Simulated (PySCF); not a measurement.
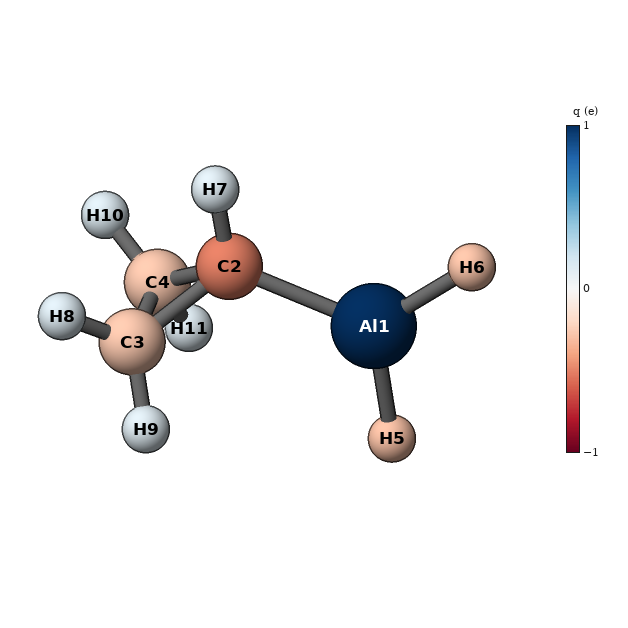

Atoms are coloured by their IAO charges. The computed structure is the end point of a PBE0-D3(BJ)/def2-SVP optimisation. No frequency run is at hand to confirm it as a minimum. Level of theory: PBE0/STO-3G, gas phase (PySCF 2.14.0).

Give the IAO charges atom by atom.

```json
{"atom": "Al1", "value (e)": "1.00"}
{"atom": "C2", "value (e)": "−0.51"}
{"atom": "C3", "value (e)": "−0.27"}
{"atom": "C4", "value (e)": "−0.27"}
{"atom": "H5", "value (e)": "−0.29"}
{"atom": "H6", "value (e)": "−0.29"}
{"atom": "H7", "value (e)": "0.12"}
{"atom": "H8", "value (e)": "0.13"}
{"atom": "H9", "value (e)": "0.12"}
{"atom": "H10", "value (e)": "0.13"}
{"atom": "H11", "value (e)": "0.12"}
```

The PBE0/STO-3G NMR shielding run behind this (11 atoms in its input) took 3.6 s (wall time) on one thread of Arm Neoverse N1, with a peak memory of 0.53 GiB. The host was shared with other jobs.
